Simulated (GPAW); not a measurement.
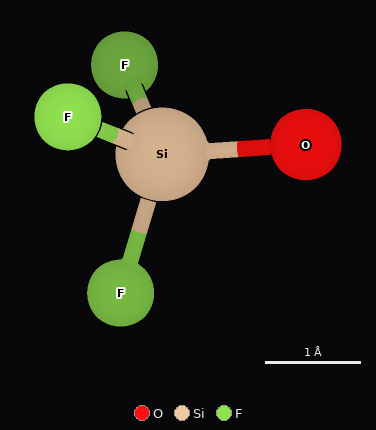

Fig. 1: The structure (ball-and-stick view, seen at a tilt). Bond lengths as drawn: F–Si 1.59 Å and O–Si 1.57 Å.

**Run report: SiOF3, calculation of the molecule and its ions (part 1 of 2)**

SiOF3, multiplicity 2, SMILES [O][Si](F)(F)F, computed with PBE/dzp, UKS, scalar-relativistic datasets (GPAW 26.7.0).

The geometry comes from this level: GFN2-xTB.

**The input (run.py)**
```python
import numpy as np
from ase import Atoms
from ase.units import Bohr
from gpaw import GPAW

positions_bohr = np.array(
              [[  1.965788,   2.378844,   0.025001],
               [  0.079520,   0.095204,   0.001871],
               [ -2.488694,   0.686613,  -1.431260],
               [  1.184764,  -2.350952,  -1.336622],
               [ -0.741396,  -0.809729,   2.740991]])
molecule = Atoms('OSiFFF', positions=positions_bohr * Bohr)
molecule.center(vacuum=4.5)

energies = {}
for name, charge, unpaired in [('neutral', 0, 1), ('oxidised', 1, 0)]:
    molecule.set_initial_magnetic_moments([unpaired / len(molecule)] * len(molecule))
    calc = GPAW(mode='lcao',
                basis='dzp',
                h=0.22,
                xc='PBE',
                charge=charge,
                occupations={'name': 'fermi-dirac', 'width': 0.01, 'fixmagmom': unpaired > 0},
                maxiter=100,
                symmetry='off',
                txt='-')
    molecule.calc = calc
    energies[name] = molecule.get_potential_energy()
    print(f'{name:10} {energies[name]:12.5f} eV')

ip = energies['oxidised'] - energies['neutral']
print(f'Vertical IP             {ip:.3f} eV')
```

Run on 1 thread of AMD EPYC (Zen 3), 189 GiB of memory available, shared host.

Launched with:
```bash
python run.py
```

**Log**
```
__  _  _
 | _ |_)|_||  |
 |__||  | ||/\| - 26.7.0

units:  Angstrom and eV
cores:  1
OpenMP: False

Versions:
  Python: 3.12.14
  ASE:    3.29.0
  Numpy:  2.5.5
  Scipy:  1.18.1
  Libxc:  7.0.0

Input parameters:
  mode=LCAO(),
  basis={'default': 'dzp'},
  charge=0.0,
  h=0.22,
  maxiter=100,
  occupations=Occupations(name='fermi-dirac', width=0.01, fixmagmom=True),
  symmetry=Symmetry(point_group=False, time_reversal=False),
  xc=XC(name='PBE')
        .---------------------------.
       /|                           |
      / |                           |
     /  |                           |
    /   |                           |
   /    |                           |
  /     |                           |
 *      |                           |
 |      |                           |
 |      |         F                 |
 |      |             O             |
 |      |          Si               |
 |      |       F                   |
 |      |           F               |
 |      .---------------------------.
 |     /                           /
 |    /                           /
 |   /                           /
 |  /                           /
 | /                           /
 |/                           /
 *---------------------------*

Atoms  # Å, Bohr magnetons
|   | symbol |        x |        y |        z |    initial magnetic moments |
|---|--------|----------|----------|----------|-----------------------------|
| 0 |      O | 6.857210 | 7.002900 | 5.270620 | ( 0.0000,  0.0000,  0.2000) |
| 1 |     Si | 5.859040 | 5.794450 | 5.258380 | ( 0.0000,  0.0000,  0.2000) |
| 2 |      F | 4.500000 | 6.107410 | 4.500000 | ( 0.0000,  0.0000,  0.2000) |
| 3 |      F | 6.443910 | 4.500000 | 4.550080 | ( 0.0000,  0.0000,  0.2000) |
| 4 |      F | 5.424630 | 5.315580 | 6.707860 | ( 0.0000,  0.0000,  0.2000) |

Unit cell  # Å
| periodic |         x |         y |         z |   lengths |    angles |
|----------|-----------|-----------|-----------|-----------|-----------|
|       no | 11.357210 |  0.000000 |  0.000000 | 11.357210 | 90.000000 |
|       no |  0.000000 | 11.502900 |  0.000000 | 11.502900 | 90.000000 |
|       no |  0.000000 |  0.000000 | 11.207860 | 11.207860 | 90.000000 |

Number of symmetries: 1
Symmetry operations  # r_c * U_cc + t_c -> r_c
|   | kind |            matrix            |
|---|------|------------------------------|
| 0 |  E   |  1, 0, 0,  0, 1, 0,  0, 0, 1 |

BZ-sampling:
  Number of BZ points: 1
  Number of IBZ points: 1

  Monkhorst-Pack size: [1, 1, 1]
  Monkhorst-Pack shift: [0, 0, 0]

K-points  # in reciprocal-cell coordinates
|   |                                coordinates |     weight |
|---|--------------------------------------------|------------|
| 0 | (  0.00000000,   0.00000000,   0.00000000) | 1.00000000 |

basis functions: 65
Spin-components: 2 (collinear spins)
Bands:           20
Projectors:      25
Spin-degeneracy: 1
Datatype:        <class 'float'>

  Storage: CPU
  Wave functions: 20_800 bytes (20_800 per core)

Parallelization:
  kpt:    1
  domain: 1
  band:   1

Density:
  Valence electrons: 31.0
  Components: 2
  Grid points: [52 52 52]
  Charge: 0.0  # |e|

Potential:
  Grid points: [52 52 52]

species:
  O:
    name:    Oxygen
    Z:       8.0
    valence: 6
    core:    2
    charge:  0.0  # [|e|]
    file:    O.PBE.gz
    compensation charges:
      type: gauss
      rc: 0.21  # [Å]
      lmax: 2
    cutoffs:
      filter: 1.17  # [Å]
      core: 0.83  # [Å]
    projectors
    | kind |    occ | energy [eV] | rcut [Å] |
    |------|--------|-------------|----------|
    |   2s |  2.000 |     -23.961 |    0.688 |
    |   2p |  4.000 |      -9.029 |    0.598 |
    |    s |        |       3.251 |    0.688 |
    |    p |        |      18.182 |    0.598 |
    |    d |        |       0.000 |    0.619 |

    LCAO basis set for O:
      Name: dzp
      File: O.dzp.basis.gz
      Number of radial functions: 5
      Number of spherical harmonics: 13
        l=0, rc=4.3438 Bohr: 2s-sz confined orbital
        l=1, rc=5.3906 Bohr: 2p-sz confined orbital
        l=0, rc=2.2969 Bohr: 2s-dz split-valence wave
        l=1, rc=2.8906 Bohr: 2p-dz split-valence wave
        l=2, rc=5.3906 Bohr: d-type Gaussian polarization
      Number of RI-basis functions 0

  Si:
    name:    Silicon
    Z:       14.0
    valence: 4
    core:    10
    charge:  0.0  # [|e|]
    file:    Si.PBE.gz
    compensation charges:
      type: gauss
      rc: 0.33  # [Å]
      lmax: 2
    cutoffs:
      filter: 1.86  # [Å]
      core: 2.06  # [Å]
    projectors
    | kind |    occ | energy [eV] | rcut [Å] |
    |------|--------|-------------|----------|
    |   3s |  2.000 |     -10.812 |    1.058 |
    |   3p |  2.000 |      -4.081 |    1.058 |
    |    s |        |      16.399 |    1.058 |
    |    p |        |      23.130 |    1.058 |
    |    d |        |       0.000 |    1.058 |

    LCAO basis set for Si:
      Name: dzp
      File: Si.dzp.basis.gz
      Number of radial functions: 5
      Number of spherical harmonics: 13
        l=0, rc=6.8594 Bohr: 3s-sz confined orbital
        l=1, rc=9.0625 Bohr: 3p-sz confined orbital
        l=0, rc=3.8906 Bohr: 3s-dz split-valence wave
        l=1, rc=5.2344 Bohr: 3p-dz split-valence wave
        l=2, rc=9.0625 Bohr: d-type Gaussian polarization
      Number of RI-basis functions 0

  F:
    name:    Fluorine
    Z:       9.0
    valence: 7
    core:    2
    charge:  0.0  # [|e|]
    file:    F.PBE.gz
    compensation charges:
      type: gauss
      rc: 0.20  # [Å]
      lmax: 2
    cutoffs:
      filter: 1.14  # [Å]
      core: 0.74  # [Å]
    projectors
    | kind |    occ | energy [eV] | rcut [Å] |
    |------|--------|-------------|----------|
    |   2s |  2.000 |     -29.898 |    0.635 |
    |   2p |  5.000 |     -11.110 |    0.635 |
    |    s |        |      -2.687 |    0.635 |
    |    p |        |      16.102 |    0.635 |
    |    d |        |       0.000 |    0.635 |

    LCAO basis set for F:
      Name: dzp
      File: F.dzp.basis.gz
      Number of radial functions: 5
      Number of spherical harmonics: 13
        l=0, rc=3.8594 Bohr: 2s-sz confined orbital
        l=1, rc=4.8750 Bohr: 2p-sz confined orbital
        l=0, rc=2.0156 Bohr: 2s-dz split-valence wave
        l=1, rc=2.6094 Bohr: 2p-dz split-valence wave
        l=2, rc=4.8750 Bohr: d-type Gaussian polarization
      Number of RI-basis functions 0

Reference energy: -18069.438907  # eV

eigensolver:
  <gpaw.new.lcao.eigensolver.LCAOEigensolver object at 0x7fec7c08b560>
density mixing:
  MSR1-Mixer
  Pratt-step length: 0.05
  Maximum mixing coefficient: 0.75
  Old densities: 10
  SVD Regularization: 0.005
  Good broyden scale: 1.0
  Trust region scale: 1.0
  Backstep threshold: 4.0
  History deletion threshold: 6.0
  Fourier metric: weight=20.0, sigma=0.015

occupation numbers:
  Fixed magnetic moment: 1.000
  Fermi-Dirac:
    width: 0.0100  # eV

FastPoissonSolver using
    Stencil: 6*3+1=19 point O(h^6) finite-difference Laplacian
    FFT axes: []
    FST axes: [np.int64(0), np.int64(1), np.int64(2)]

xc functional:
  name: PBE with 2 nearest neighbor stencil
interpolation: tri-quintic # 5. degree polynomial

        .---------------------------.
       /|                           |
      / |                           |
     /  |                           |
    /   |                           |
   /    |                           |
  /     |                           |
 *      |                           |
 |      |                           |
 |      |         F                 |
 |      |             O             |
 |      |          Si               |
 |      |       F                   |
 |      |           F               |
 |      .---------------------------.
 |     /                           /
 |    /                           /
 |   /                           /
 |  /                           /
 | /                           /
 |/                           /
 *---------------------------*

Atoms  # Å, Bohr magnetons
|   | symbol |        x |        y |        z |    initial magnetic moments |
|---|--------|----------|----------|----------|-----------------------------|
| 0 |      O | 6.857210 | 7.002900 | 5.270620 | ( 0.0000,  0.0000,  0.2000) |
| 1 |     Si | 5.859040 | 5.794450 | 5.258380 | ( 0.0000,  0.0000,  0.2000) |
| 2 |      F | 4.500000 | 6.107410 | 4.500000 | ( 0.0000,  0.0000,  0.2000) |
| 3 |      F | 6.443910 | 4.500000 | 4.550080 | ( 0.0000,  0.0000,  0.2000) |
| 4 |      F | 5.424630 | 5.315580 | 6.707860 | ( 0.0000,  0.0000,  0.2000) |

Unit cell  # Å
| periodic |         x |         y |         z |   lengths |    angles |
|----------|-----------|-----------|-----------|-----------|-----------|
|       no | 11.357210 |  0.000000 |  0.000000 | 11.357210 | 90.000000 |
|       no |  0.000000 | 11.502900 |  0.000000 | 11.502900 | 90.000000 |
|       no |  0.000000 |  0.000000 | 11.207860 | 11.207860 | 90.000000 |

Number of symmetries: 1
Symmetry operations  # r_c * U_cc + t_c -> r_c
|   | kind |            matrix            |
|---|------|------------------------------|
| 0 |  E   |  1, 0, 0,  0, 1, 0,  0, 0, 1 |

BZ-sampling:
  Number of BZ points: 1
  Number of IBZ points: 1

  Monkhorst-Pack size: [1, 1, 1]
  Monkhorst-Pack shift: [0, 0, 0]

K-points  # in reciprocal-cell coordinates
|   |                                coordinates |     weight |
|---|--------------------------------------------|------------|
| 0 | (  0.00000000,   0.00000000,   0.00000000) | 1.00000000 |

basis functions: 65
Spin-components: 2 (collinear spins)
Bands:           20
Projectors:      25
Spin-degeneracy: 1
Datatype:        <class 'float'>

  Storage: CPU
  Wave functions: 20_800 bytes (20_800 per core)

Parallelization:
  kpt:    1
  domain: 1
  band:   1

Density:
  Valence electrons: 31.0
  Components: 2
  Grid points: [52 52 52]
  Charge: 0.0  # |e|

Potential:
  Grid points: [52 52 52]

species:
  O:
    name:    Oxygen
    Z:       8.0
    valence: 6
    core:    2
    charge:  0.0  # [|e|]
    file:    O.PBE.gz
    compensation charges:
      type: gauss
      rc: 0.21  # [Å]
      lmax: 2
    cutoffs:
      filter: 1.17  # [Å]
      core: 0.83  # [Å]
    projectors
    | kind |    occ | energy [eV] | rcut [Å] |
    |------|--------|-------------|----------|
    |   2s |  2.000 |     -23.961 |    0.688 |
    |   2p |  4.000 |      -9.029 |    0.598 |
    |    s |        |       3.251 |    0.688 |
    |    p |        |      18.182 |    0.598 |
    |    d |        |       0.000 |    0.619 |

    LCAO basis set for O:
      Name: dzp
      File: O.dzp.basis.gz
      Number of radial functions: 5
      Number of spherical harmonics: 13
        l=0, rc=4.3438 Bohr: 2s-sz confined orbital
        l=1, rc=5.3906 Bohr: 2p-sz confined orbital
        l=0, rc=2.2969 Bohr: 2s-dz split-valence wave
        l=1, rc=2.8906 Bohr: 2p-dz split-valence wave
        l=2, rc=5.3906 Bohr: d-type Gaussian polarization
      Number of RI-basis functions 0

  Si:
    name:    Silicon
    Z:       14.0
    valence: 4
    core:    10
    charge:  0.0  # [|e|]
    file:    Si.PBE.gz
    compensation charges:
      type: gauss
      rc: 0.33  # [Å]
      lmax: 2
    cutoffs:
      filter: 1.86  # [Å]
      core: 2.06  # [Å]
    projectors
    | kind |    occ | energy [eV] | rcut [Å] |
    |------|--------|-------------|----------|
    |   3s |  2.000 |     -10.812 |    1.058 |
    |   3p |  2.000 |      -4.081 |    1.058 |
    |    s |        |      16.399 |    1.058 |
    |    p |        |      23.130 |    1.058 |
    |    d |        |       0.000 |    1.058 |

    LCAO basis set for Si:
      Name: dzp
      File: Si.dzp.basis.gz
      Number of radial functions: 5
      Number of spherical harmonics: 13
        l=0, rc=6.8594 Bohr: 3s-sz confined orbital
        l=1, rc=9.0625 Bohr: 3p-sz confined orbital
        l=0, rc=3.8906 Bohr: 3s-dz split-valence wave
        l=1, rc=5.2344 Bohr: 3p-dz split-valence wave
        l=2, rc=9.0625 Bohr: d-type Gaussian polarization
      Number of RI-basis functions 0

  F:
    name:    Fluorine
    Z:       9.0
    valence: 7
    core:    2
    charge:  0.0  # [|e|]
    file:    F.PBE.gz
    compensation charges:
      type: gauss
      rc: 0.20  # [Å]
      lmax: 2
    cutoffs:
      filter: 1.14  # [Å]
      core: 0.74  # [Å]
    projectors
    | kind |    occ | energy [eV] | rcut [Å] |
    |------|--------|-------------|----------|
    |   2s |  2.000 |     -29.898 |    0.635 |
    |   2p |  5.000 |     -11.110 |    0.635 |
    |    s |        |      -2.687 |    0.635 |
    |    p |        |      16.102 |    0.635 |
    |    d |        |       0.000 |    0.635 |

    LCAO basis set for F:
      Name: dzp
      File: F.dzp.basis.gz
      Number of radial functions: 5
      Number of spherical harmonics: 13
        l=0, rc=3.8594 Bohr: 2s-sz confined orbital
        l=1, rc=4.8750 Bohr: 2p-sz confined orbital
        l=0, rc=2.0156 Bohr: 2s-dz split-valence wave
        l=1, rc=2.6094 Bohr: 2p-dz split-valence wave
        l=2, rc=4.8750 Bohr: d-type Gaussian polarization
      Number of RI-basis functions 0

Reference energy: -18069.438907  # eV

eigensolver:
  <gpaw.new.lcao.eigensolver.LCAOEigensolver object at 0x7fec79f43560>
density mixing:
  MSR1-Mixer
  Pratt-step length: 0.05
  Maximum mixing coefficient: 0.75
  Old densities: 10
  SVD Regularization: 0.005
  Good broyden scale: 1.0
  Trust region scale: 1.0
  Backstep threshold: 4.0
  History deletion threshold: 6.0
  Fourier metric: weight=20.0, sigma=0.015

occupation numbers:
  Fixed magnetic moment: 1.000
  Fermi-Dirac:
    width: 0.0100  # eV

FastPoissonSolver using
    Stencil: 6*3+1=19 point O(h^6) finite-difference Laplacian
    FFT axes: []
    FST axes: [np.int64(0), np.int64(1), np.int64(2)]

xc functional:
  name: PBE with 2 nearest neighbor stencil
interpolation: tri-quintic # 5. degree polynomial

Initialization done in: 16.316 s

convergence criteria:
- Maximum [total energy] change in last 3 cyles: 0.0005 eV / valence electron
- Maximum integral of absolute [dens]ity change: 0.0001 electrons / valence electron
- Maximum integral of absolute [eigenst]ate change: 4e-08 eV^2 / valence electron
maximum number of iterations: 100

SCF iterations
|iter     |     time |      energy | eigst |  dens |  magmom |
|---------|----------|-------------|-------|-------|---------|
|iter:   1| 00:00:16 |  -23.666015 |      c|       |  +0.9985|
|iter:   2| 00:00:19 |  -23.452684 |      c| -0.92 |  +0.9986|
|iter:   3| 00:00:21 |  -22.956327 |      c| -0.96 |  +0.9995|
|iter:   4| 00:00:24 |  -23.040194 |      c| -1.40 |  +0.9998|
|iter:   5| 00:00:26 |  -23.164223 |      c| -1.50 |  +1.0000|
|iter:   6| 00:00:30 |  -23.110696 |      c| -1.82 |  +1.0001|
|iter:   7| 00:00:33 |  -23.122943 |      c| -1.77 |  +1.0000|
|iter:   8| 00:00:36 |  -23.123435c|      c| -2.67 |  +1.0000|
|iter:   9| 00:00:39 |  -23.123463c|      c| -3.25 |  +1.0000|
|iter:  10| 00:00:43 |  -23.123461c|      c| -3.55 |  +1.0000|
|iter:  11| 00:00:45 |  -23.123462c|      c| -3.93 |  +1.0000|
|iter:  12| 00:00:48 |  -23.123464c|      c| -4.18c|  +1.0000|

Converged in 12 steps
SCF loop duration: 32.321 s (2.693 s/step)
Energy contributions relative to reference atoms: (reference = -18069.438907)

Energy contributions:
  Kinetic:          41.330745
  Coulomb:         -36.809554
  Zero:              2.226234
  External:          0.000000
  Xc:              -29.870890
  Entropy:          -0.000000
  Spinorbit:         0.000000
  ----------------------------
  Free energy:     -23.123464
  Extrapolated:    -23.123464
```

Timing: the GPAW run behind this (5 atoms in its input) took 1.7 min of wall time on one thread of AMD EPYC (Zen 3). The machine was shared with other jobs.
